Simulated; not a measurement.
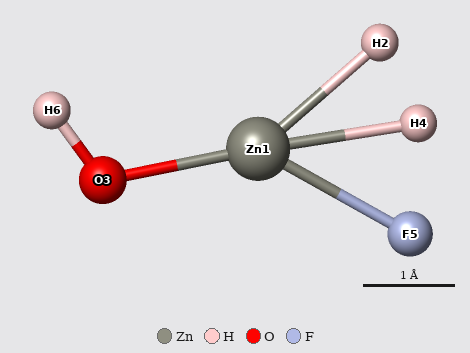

*The starting structure (ball-and-stick view, seen on its broad side; atoms are numbered from 1 in the order of the input). Sticks mark near contacts.*

Bond lengths as drawn: F–Zn 1.94 Å, H–O 0.96 Å, H–Zn 1.80 to 1.81 Å and O–Zn 1.77 Å.

# ZnH3OF: molecular dynamics (part 1 of 3)

The run: molecular dynamics of ZnH3OF. Method and program: UKS CAM-B3LYP/def2-SVP.

It belongs to a series of runs on one base structure; here: dynamics from the highest image of the converged band. Figures and captions count atoms from 1; the log counts them from 0 in places.

**The input**
```yaml
crystal:
  periodic: [false, false, false]
  atoms:
    - { symbol: Zn, position_ang: [0.027167, -0.131519, -0.097888] }
    - { symbol: H, position_ang: [-0.355922, 1.201006, 1.043077] }
    - { symbol: O, position_ang: [0.208737, -1.856847, -0.440293] }
    - { symbol: H, position_ang: [-0.134701, 1.647905, 0.183485] }
    - { symbol: F, position_ang: [0.198488, 1.583473, -0.996629] }
    - { symbol: H, position_ang: [0.056229, -2.443918, 0.308146] }
magnetization:
  spin_polarized: true
basis:
  gaussian: { orbitals: def2-SVP }
hamiltonian:
  xc: cam_b3lyp
md:
  timestep: 0.5
  n_steps: 200
  ensemble: nve
  temperature: 100.0
  initial_velocities: maxwell_boltzmann
  seed: 6316
```

Command:
```bash
dft run input.yaml --threads 2 --pin off --max-ram 3072MiB --backend cpu --events-out ev --progress --plain --runs-dir out
```

**What the program printed**
```
Engine: dft, aarch64-unknown-linux-gnu
Functional definition: CAM-B3LYP
  parameter alpha = 0.19
  parameter beta = 0.46
  parameter omega = 0.33/bohr
  parameter ac = 0.81
  exchange = (1 - alpha - beta)*b88_x + beta*b88_x_sr(omega) + alpha*exact_x + beta*exact_x_lr(omega)
  correlation = (1 - ac)*vwn5_c + ac*lyp_c
764 factors; integrals over basis functions are off by at most 3.9e-4 eV
178 factors; integrals over basis functions are off by at most 3.5e-6 eV
mean field evaluation 1: about -53215.4221 eV, gradient 4.7e1 eV
mean field evaluation 2: about -53202.3801 eV, gradient 7.7e1 eV
mean field evaluation 4: about -53222.6983 eV, gradient 3.9e0 eV
mean field evaluation 8: about -53222.7980 eV, gradient 6.5e-2 eV
mean field evaluation 16: about -53222.7980 eV, gradient 5.1e-5 eV
mean field -53222.79802433 eV, -1955.9017516858 hartree, gradient 5.1e-5 eV, S^2 0.000000; 0 other end points of the search recorded, 0 dependent functions left out
the calculation of the forces begins
reference -53222.79813676 eV, -1955.9017558175 hartree; 25, 25 occupied and 49, 49 virtual orbitals, 764 factors
md step     0: t =     0.00 fs  T =   100.0 K  F+E_penalty+E_count = -53222.79802433 eV  E_kin = 0.051704 eV  conserved = -53222.74632033 eV  (28 SCF iters)
these checks for a lower state are left out or cut short: starts, cluster_reference, orbital_swaps, neighbouring_geometries, increment
764 factors; integrals over basis functions are off by at most 3.8e-4 eV
178 factors; integrals over basis functions are off by at most 3.5e-6 eV
mean field -53222.79726642 eV, -1955.9017238331 hartree, gradient 1.7e-5 eV, S^2 0.000000; 0 other end points of the search recorded, 0 dependent functions left out
the calculation of the forces begins
reference -53222.79737886 eV, -1955.9017279653 hartree; 25, 25 occupied and 49, 49 virtual orbitals, 764 factors
md step     1: t =     0.50 fs  T =    98.6 K  F+E_penalty+E_count = -53222.79726642 eV  E_kin = 0.050962 eV  conserved = -53222.74630440 eV  (27 SCF iters)
[... from here on the SCF iterations and repeated set-up lines of each step are left out, up to the last step ...]
md step     2: t =     1.00 fs  T =    94.8 K  F+E_penalty+E_count = -53222.79530506 eV  E_kin = 0.049038 eV  conserved = -53222.74626662 eV  (27 SCF iters)
md step     3: t =     1.50 fs  T =    89.9 K  F+E_penalty+E_count = -53222.79272065 eV  E_kin = 0.046499 eV  conserved = -53222.74622197 eV  (27 SCF iters)
md step     4: t =     2.00 fs  T =    85.1 K  F+E_penalty+E_count = -53222.79020289 eV  E_kin = 0.044016 eV  conserved = -53222.74618697 eV  (27 SCF iters)
md step     5: t =     2.50 fs  T =    81.5 K  F+E_penalty+E_count = -53222.78829784 eV  E_kin = 0.042127 eV  conserved = -53222.74617053 eV  (27 SCF iters)
md step     6: t =     3.00 fs  T =    79.5 K  F+E_penalty+E_count = -53222.78727047 eV  E_kin = 0.041101 eV  conserved = -53222.74616955 eV  (27 SCF iters)
md step     7: t =     3.50 fs  T =    79.3 K  F+E_penalty+E_count = -53222.78714954 eV  E_kin = 0.040977 eV  conserved = -53222.74617236 eV  (27 SCF iters)
md step     8: t =     4.00 fs  T =    80.7 K  F+E_penalty+E_count = -53222.78790342 eV  E_kin = 0.041736 eV  conserved = -53222.74616747 eV  (27 SCF iters)
md step     9: t =     4.50 fs  T =    84.1 K  F+E_penalty+E_count = -53222.78961610 eV  E_kin = 0.043465 eV  conserved = -53222.74615136 eV  (27 SCF iters)
md step    10: t =     5.00 fs  T =    89.8 K  F+E_penalty+E_count = -53222.79254442 eV  E_kin = 0.046413 eV  conserved = -53222.74613097 eV  (27 SCF iters)
md step    11: t =     5.50 fs  T =    98.4 K  F+E_penalty+E_count = -53222.79701710 eV  E_kin = 0.050897 eV  conserved = -53222.74612052 eV  (28 SCF iters)
md step    12: t =     6.00 fs  T =   110.4 K  F+E_penalty+E_count = -53222.80322226 eV  E_kin = 0.057087 eV  conserved = -53222.74613539 eV  (28 SCF iters)
md step    13: t =     6.50 fs  T =   125.3 K  F+E_penalty+E_count = -53222.81097971 eV  E_kin = 0.064794 eV  conserved = -53222.74618541 eV  (33 SCF iters)
md step    14: t =     7.00 fs  T =   141.8 K  F+E_penalty+E_count = -53222.81960306 eV  E_kin = 0.073334 eV  conserved = -53222.74626934 eV  (33 SCF iters)
md step    15: t =     7.50 fs  T =   157.8 K  F+E_penalty+E_count = -53222.82793991 eV  E_kin = 0.081569 eV  conserved = -53222.74637057 eV  (33 SCF iters)
md step    16: t =     8.00 fs  T =   170.6 K  F+E_penalty+E_count = -53222.83464954 eV  E_kin = 0.088193 eV  conserved = -53222.74645609 eV  (33 SCF iters)
md step    17: t =     8.50 fs  T =   178.4 K  F+E_penalty+E_count = -53222.83872056 eV  E_kin = 0.092238 eV  conserved = -53222.74648226 eV  (33 SCF iters)
md step    18: t =     9.00 fs  T =   181.2 K  F+E_penalty+E_count = -53222.84012182 eV  E_kin = 0.093710 eV  conserved = -53222.74641207 eV  (33 SCF iters)
md step    19: t =     9.50 fs  T =   181.9 K  F+E_penalty+E_count = -53222.84030800 eV  E_kin = 0.094064 eV  conserved = -53222.74624412 eV  (29 SCF iters)
md step    20: t =    10.00 fs  T =   185.9 K  F+E_penalty+E_count = -53222.84215320 eV  E_kin = 0.096116 eV  conserved = -53222.74603717 eV  (27 SCF iters)
md step    21: t =    10.50 fs  T =   199.4 K  F+E_penalty+E_count = -53222.84898917 eV  E_kin = 0.103090 eV  conserved = -53222.74589921 eV  (28 SCF iters)
md step    22: t =    11.00 fs  T =   226.4 K  F+E_penalty+E_count = -53222.86296623 eV  E_kin = 0.117042 eV  conserved = -53222.74592454 eV  (27 SCF iters)
md step    23: t =    11.50 fs  T =   266.0 K  F+E_penalty+E_count = -53222.88367580 eV  E_kin = 0.137556 eV  conserved = -53222.74611944 eV  (28 SCF iters)
md step    24: t =    12.00 fs  T =   312.8 K  F+E_penalty+E_count = -53222.90809458 eV  E_kin = 0.161706 eV  conserved = -53222.74638857 eV  (28 SCF iters)
md step    25: t =    12.50 fs  T =   358.6 K  F+E_penalty+E_count = -53222.93202721 eV  E_kin = 0.185426 eV  conserved = -53222.74660077 eV  (28 SCF iters)
md step    26: t =    13.00 fs  T =   397.3 K  F+E_penalty+E_count = -53222.95209924 eV  E_kin = 0.205429 eV  conserved = -53222.74667036 eV  (29 SCF iters)
md step    27: t =    13.50 fs  T =   426.5 K  F+E_penalty+E_count = -53222.96710400 eV  E_kin = 0.220514 eV  conserved = -53222.74658967 eV  (28 SCF iters)
md step    28: t =    14.00 fs  T =   448.3 K  F+E_penalty+E_count = -53222.97818154 eV  E_kin = 0.231773 eV  conserved = -53222.74640898 eV  (29 SCF iters)
md step    29: t =    14.50 fs  T =   467.8 K  F+E_penalty+E_count = -53222.98807939 eV  E_kin = 0.241879 eV  conserved = -53222.74620022 eV  (29 SCF iters)
md step    30: t =    15.00 fs  T =   491.3 K  F+E_penalty+E_count = -53223.00003253 eV  E_kin = 0.254001 eV  conserved = -53222.74603134 eV  (29 SCF iters)
md step    31: t =    15.50 fs  T =   523.6 K  F+E_penalty+E_count = -53223.01667946 eV  E_kin = 0.270725 eV  conserved = -53222.74595488 eV  (28 SCF iters)
md step    32: t =    16.00 fs  T =   567.1 K  F+E_penalty+E_count = -53223.03921420 eV  E_kin = 0.293208 eV  conserved = -53222.74600615 eV  (27 SCF iters)
md step    33: t =    16.50 fs  T =   620.2 K  F+E_penalty+E_count = -53223.06684540 eV  E_kin = 0.320648 eV  conserved = -53222.74619714 eV  (33 SCF iters)
md step    34: t =    17.00 fs  T =   677.3 K  F+E_penalty+E_count = -53223.09666750 eV  E_kin = 0.350166 eV  conserved = -53222.74650127 eV  (33 SCF iters)
md step    35: t =    17.50 fs  T =   729.8 K  F+E_penalty+E_count = -53223.12418071 eV  E_kin = 0.377352 eV  conserved = -53222.74682844 eV  (34 SCF iters)
md step    36: t =    18.00 fs  T =   769.3 K  F+E_penalty+E_count = -53223.14479310 eV  E_kin = 0.397778 eV  conserved = -53222.74701512 eV  (33 SCF iters)
md step    37: t =    18.50 fs  T =   791.9 K  F+E_penalty+E_count = -53223.15633822 eV  E_kin = 0.409453 eV  conserved = -53222.74688505 eV  (33 SCF iters)
md step    38: t =    19.00 fs  T =   802.9 K  F+E_penalty+E_count = -53223.16154805 eV  E_kin = 0.415130 eV  conserved = -53222.74641764 eV  (33 SCF iters)
md step    39: t =    19.50 fs  T =   816.3 K  F+E_penalty+E_count = -53223.16798784 eV  E_kin = 0.422084 eV  conserved = -53222.74590406 eV  (29 SCF iters)
md step    40: t =    20.00 fs  T =   846.6 K  F+E_penalty+E_count = -53223.18351595 eV  E_kin = 0.437727 eV  conserved = -53222.74578870 eV  (29 SCF iters)
md step    41: t =    20.50 fs  T =   896.6 K  F+E_penalty+E_count = -53223.20982009 eV  E_kin = 0.463603 eV  conserved = -53222.74621674 eV  (29 SCF iters)
md step    42: t =    21.00 fs  T =   954.6 K  F+E_penalty+E_count = -53223.24042049 eV  E_kin = 0.493577 eV  conserved = -53222.74684340 eV  (35 SCF iters)
md step    43: t =    21.50 fs  T =  1002.8 K  F+E_penalty+E_count = -53223.26567185 eV  E_kin = 0.518466 eV  conserved = -53222.74720618 eV  (35 SCF iters)
md step    44: t =    22.00 fs  T =  1030.0 K  F+E_penalty+E_count = -53223.27965760 eV  E_kin = 0.532527 eV  conserved = -53222.74713029 eV  (35 SCF iters)
md step    45: t =    22.50 fs  T =  1037.3 K  F+E_penalty+E_count = -53223.28308450 eV  E_kin = 0.536334 eV  conserved = -53222.74675042 eV  (35 SCF iters)
md step    46: t =    23.00 fs  T =  1035.1 K  F+E_penalty+E_count = -53223.28151843 eV  E_kin = 0.535212 eV  conserved = -53222.74630667 eV  (29 SCF iters)
md step    47: t =    23.50 fs  T =  1036.2 K  F+E_penalty+E_count = -53223.28174503 eV  E_kin = 0.535750 eV  conserved = -53222.74599553 eV  (28 SCF iters)
md step    48: t =    24.00 fs  T =  1049.6 K  F+E_penalty+E_count = -53223.28860891 eV  E_kin = 0.542681 eV  conserved = -53222.74592751 eV  (29 SCF iters)
md step    49: t =    24.50 fs  T =  1077.4 K  F+E_penalty+E_count = -53223.30316978 eV  E_kin = 0.557038 eV  conserved = -53222.74613207 eV  (29 SCF iters)
md step    50: t =    25.00 fs  T =  1113.4 K  F+E_penalty+E_count = -53223.32222457 eV  E_kin = 0.575668 eV  conserved = -53222.74655637 eV  (28 SCF iters)
md step    51: t =    25.50 fs  T =  1145.4 K  F+E_penalty+E_count = -53223.33924791 eV  E_kin = 0.592204 eV  conserved = -53222.74704429 eV  (33 SCF iters)
md step    52: t =    26.00 fs  T =  1159.8 K  F+E_penalty+E_count = -53223.34699618 eV  E_kin = 0.599666 eV  conserved = -53222.74733061 eV  (33 SCF iters)
md step    53: t =    26.50 fs  T =  1149.8 K  F+E_penalty+E_count = -53223.34163668 eV  E_kin = 0.594485 eV  conserved = -53222.74715209 eV  (33 SCF iters)
md step    54: t =    27.00 fs  T =  1121.9 K  F+E_penalty+E_count = -53223.32656288 eV  E_kin = 0.580063 eV  conserved = -53222.74650005 eV  (34 SCF iters)
md step    55: t =    27.50 fs  T =  1095.1 K  F+E_penalty+E_count = -53223.31204147 eV  E_kin = 0.566213 eV  conserved = -53222.74582827 eV  (28 SCF iters)
md step    56: t =    28.00 fs  T =  1087.9 K  F+E_penalty+E_count = -53223.30821587 eV  E_kin = 0.562469 eV  conserved = -53222.74574669 eV  (28 SCF iters)
md step    57: t =    28.50 fs  T =  1102.3 K  F+E_penalty+E_count = -53223.31629535 eV  E_kin = 0.569954 eV  conserved = -53222.74634177 eV  (27 SCF iters)
md step    58: t =    29.00 fs  T =  1122.3 K  F+E_penalty+E_count = -53223.32735234 eV  E_kin = 0.580290 eV  conserved = -53222.74706273 eV  (29 SCF iters)
md step    59: t =    29.50 fs  T =  1127.4 K  F+E_penalty+E_count = -53223.33024546 eV  E_kin = 0.582889 eV  conserved = -53222.74735627 eV  (35 SCF iters)
md step    60: t =    30.00 fs  T =  1107.9 K  F+E_penalty+E_count = -53223.31995452 eV  E_kin = 0.572830 eV  conserved = -53222.74712481 eV  (35 SCF iters)
md step    61: t =    30.50 fs  T =  1069.3 K  F+E_penalty+E_count = -53223.29949498 eV  E_kin = 0.552883 eV  conserved = -53222.74661218 eV  (28 SCF iters)
md step    62: t =    31.00 fs  T =  1025.8 K  F+E_penalty+E_count = -53223.27651105 eV  E_kin = 0.530396 eV  conserved = -53222.74611547 eV  (27 SCF iters)
md step    63: t =    31.50 fs  T =   991.9 K  F+E_penalty+E_count = -53223.25867298 eV  E_kin = 0.512836 eV  conserved = -53222.74583736 eV  (28 SCF iters)
md step    64: t =    32.00 fs  T =   975.7 K  F+E_penalty+E_count = -53223.25034345 eV  E_kin = 0.504475 eV  conserved = -53222.74586808 eV  (28 SCF iters)
md step    65: t =    32.50 fs  T =   976.4 K  F+E_penalty+E_count = -53223.25104194 eV  E_kin = 0.504844 eV  conserved = -53222.74619819 eV  (27 SCF iters)
md step    66: t =    33.00 fs  T =   984.3 K  F+E_penalty+E_count = -53223.25562485 eV  E_kin = 0.508915 eV  conserved = -53222.74671030 eV  (27 SCF iters)
md step    67: t =    33.50 fs  T =   984.7 K  F+E_penalty+E_count = -53223.25629489 eV  E_kin = 0.509128 eV  conserved = -53222.74716704 eV  (27 SCF iters)
md step    68: t =    34.00 fs  T =   965.7 K  F+E_penalty+E_count = -53223.24651969 eV  E_kin = 0.499285 eV  conserved = -53222.74723425 eV  (28 SCF iters)
md step    69: t =    34.50 fs  T =   926.8 K  F+E_penalty+E_count = -53223.22592635 eV  E_kin = 0.479190 eV  conserved = -53222.74673628 eV  (26 SCF iters)
md step    70: t =    35.00 fs  T =   883.2 K  F+E_penalty+E_count = -53223.20260684 eV  E_kin = 0.456667 eV  conserved = -53222.74593964 eV  (28 SCF iters)
md step    71: t =    35.50 fs  T =   857.2 K  F+E_penalty+E_count = -53223.18871822 eV  E_kin = 0.443208 eV  conserved = -53222.74551012 eV  (28 SCF iters)
md step    72: t =    36.00 fs  T =   860.3 K  F+E_penalty+E_count = -53223.19067673 eV  E_kin = 0.444825 eV  conserved = -53222.74585196 eV  (27 SCF iters)
md step    73: t =    36.50 fs  T =   883.5 K  F+E_penalty+E_count = -53223.20340070 eV  E_kin = 0.456784 eV  conserved = -53222.74661679 eV  (27 SCF iters)
md step    74: t =    37.00 fs  T =   905.4 K  F+E_penalty+E_count = -53223.21525589 eV  E_kin = 0.468116 eV  conserved = -53222.74714020 eV  (26 SCF iters)
md step    75: t =    37.50 fs  T =   910.4 K  F+E_penalty+E_count = -53223.21780851 eV  E_kin = 0.470690 eV  conserved = -53222.74711847 eV  (26 SCF iters)
md step    76: t =    38.00 fs  T =   897.6 K  F+E_penalty+E_count = -53223.21076926 eV  E_kin = 0.464072 eV  conserved = -53222.74669735 eV  (26 SCF iters)
md step    77: t =    38.50 fs  T =   878.1 K  F+E_penalty+E_count = -53223.20021685 eV  E_kin = 0.454034 eV  conserved = -53222.74618259 eV  (26 SCF iters)
md step    78: t =    39.00 fs  T =   866.8 K  F+E_penalty+E_count = -53223.19400495 eV  E_kin = 0.448184 eV  conserved = -53222.74582060 eV  (28 SCF iters)
md step    79: t =    39.50 fs  T =   874.3 K  F+E_penalty+E_count = -53223.19778345 eV  E_kin = 0.452039 eV  conserved = -53222.74574432 eV  (29 SCF iters)
md step    80: t =    40.00 fs  T =   902.8 K  F+E_penalty+E_count = -53223.21274892 eV  E_kin = 0.466764 eV  conserved = -53222.74598488 eV  (26 SCF iters)
md step    81: t =    40.50 fs  T =   945.1 K  F+E_penalty+E_count = -53223.23512435 eV  E_kin = 0.488654 eV  conserved = -53222.74647046 eV  (28 SCF iters)
md step    82: t =    41.00 fs  T =   987.2 K  F+E_penalty+E_count = -53223.25741223 eV  E_kin = 0.510409 eV  conserved = -53222.74700366 eV  (26 SCF iters)
md step    83: t =    41.50 fs  T =  1014.2 K  F+E_penalty+E_count = -53223.27166656 eV  E_kin = 0.524396 eV  conserved = -53222.74727064 eV  (33 SCF iters)
md step    84: t =    42.00 fs  T =  1019.9 K  F+E_penalty+E_count = -53223.27435162 eV  E_kin = 0.527352 eV  conserved = -53222.74700005 eV  (33 SCF iters)
md step    85: t =    42.50 fs  T =  1013.2 K  F+E_penalty+E_count = -53223.27014597 eV  E_kin = 0.523866 eV  conserved = -53222.74628043 eV  (27 SCF iters)
md step    86: t =    43.00 fs  T =  1014.3 K  F+E_penalty+E_count = -53223.27012814 eV  E_kin = 0.524435 eV  conserved = -53222.74569285 eV  (28 SCF iters)
md step    87: t =    43.50 fs  T =  1039.1 K  F+E_penalty+E_count = -53223.28305805 eV  E_kin = 0.537250 eV  conserved = -53222.74580779 eV  (27 SCF iters)
md step    88: t =    44.00 fs  T =  1084.4 K  F+E_penalty+E_count = -53223.30720629 eV  E_kin = 0.560697 eV  conserved = -53222.74650930 eV  (28 SCF iters)
md step    89: t =    44.50 fs  T =  1131.1 K  F+E_penalty+E_count = -53223.33198265 eV  E_kin = 0.584831 eV  conserved = -53222.74715168 eV  (33 SCF iters)
md step    90: t =    45.00 fs  T =  1160.4 K  F+E_penalty+E_count = -53223.34726737 eV  E_kin = 0.599977 eV  conserved = -53222.74729071 eV  (33 SCF iters)
md step    91: t =    45.50 fs  T =  1166.9 K  F+E_penalty+E_count = -53223.35030056 eV  E_kin = 0.603332 eV  conserved = -53222.74696855 eV  (33 SCF iters)
md step    92: t =    46.00 fs  T =  1158.6 K  F+E_penalty+E_count = -53223.34553738 eV  E_kin = 0.599065 eV  conserved = -53222.74647197 eV  (34 SCF iters)
md step    93: t =    46.50 fs  T =  1149.6 K  F+E_penalty+E_count = -53223.34047071 eV  E_kin = 0.594405 eV  conserved = -53222.74606564 eV  (28 SCF iters)
md step    94: t =    47.00 fs  T =  1151.8 K  F+E_penalty+E_count = -53223.34142439 eV  E_kin = 0.595521 eV  conserved = -53222.74590380 eV  (27 SCF iters)
md step    95: t =    47.50 fs  T =  1170.0 K  F+E_penalty+E_count = -53223.35095190 eV  E_kin = 0.604912 eV  conserved = -53222.74604029 eV  (27 SCF iters)
md step    96: t =    48.00 fs  T =  1200.0 K  F+E_penalty+E_count = -53223.36690933 eV  E_kin = 0.620471 eV  conserved = -53222.74643827 eV  (27 SCF iters)
md step    97: t =    48.50 fs  T =  1230.4 K  F+E_penalty+E_count = -53223.38312771 eV  E_kin = 0.636181 eV  conserved = -53222.74694719 eV  (34 SCF iters)
md step    98: t =    49.00 fs  T =  1246.8 K  F+E_penalty+E_count = -53223.39195361 eV  E_kin = 0.644664 eV  conserved = -53222.74728998 eV  (33 SCF iters)
md step    99: t =    49.50 fs  T =  1240.7 K  F+E_penalty+E_count = -53223.38862981 eV  E_kin = 0.641467 eV  conserved = -53222.74716323 eV  (29 SCF iters)
md step   100: t =    50.00 fs  T =  1216.9 K  F+E_penalty+E_count = -53223.37569887 eV  E_kin = 0.629174 eV  conserved = -53222.74652511 eV  (33 SCF iters)
md step   101: t =    50.50 fs  T =  1193.9 K  F+E_penalty+E_count = -53223.36314932 eV  E_kin = 0.617314 eV  conserved = -53222.74583494 eV  (27 SCF iters)
md step   102: t =    51.00 fs  T =  1190.6 K  F+E_penalty+E_count = -53223.36133264 eV  E_kin = 0.615593 eV  conserved = -53222.74573932 eV  (27 SCF iters)
md step   103: t =    51.50 fs  T =  1209.4 K  F+E_penalty+E_count = -53223.37164174 eV  E_kin = 0.625310 eV  conserved = -53222.74633133 eV  (27 SCF iters)
md step   104: t =    52.00 fs  T =  1234.3 K  F+E_penalty+E_count = -53223.38520163 eV  E_kin = 0.638171 eV  conserved = -53222.74703074 eV  (26 SCF iters)
md step   105: t =    52.50 fs  T =  1245.3 K  F+E_penalty+E_count = -53223.39116966 eV  E_kin = 0.643889 eV  conserved = -53222.74728094 eV  (33 SCF iters)
md step   106: t =    53.00 fs  T =  1234.2 K  F+E_penalty+E_count = -53223.38513175 eV  E_kin = 0.638114 eV  conserved = -53222.74701776 eV  (33 SCF iters)
md step   107: t =    53.50 fs  T =  1206.9 K  F+E_penalty+E_count = -53223.37055155 eV  E_kin = 0.624037 eV  conserved = -53222.74651470 eV  (27 SCF iters)
```

Timing: the CAM-B3LYP/def2-SVP dynamics run behind this (6 atoms in its input) took 13 min on 2 threads of Arm Neoverse N1, with a peak memory of 0.21 GiB. The host was shared, so the time is rough. The program was a development build.
